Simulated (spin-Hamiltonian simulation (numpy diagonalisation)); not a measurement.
# EPR of Gd³⁺ as the crystal turns

Each point is a computed resonance of Gd³⁺ at 9.5 GHz for one direction of the field in the zy plane; larger points absorb more strongly. Spin S = 7/2; g = 1.9909; D = 776 MHz. Nuclei are left out.

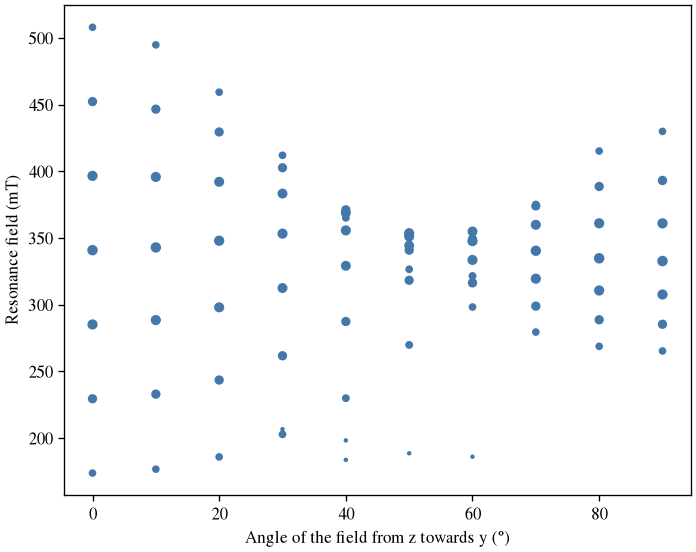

A spin of 7/2 has seven allowed transitions in a strong field; where the zero-field splitting mixes the levels, further weak ones appear. With the field along z the lines run from 173.8 to 508.0 mT.
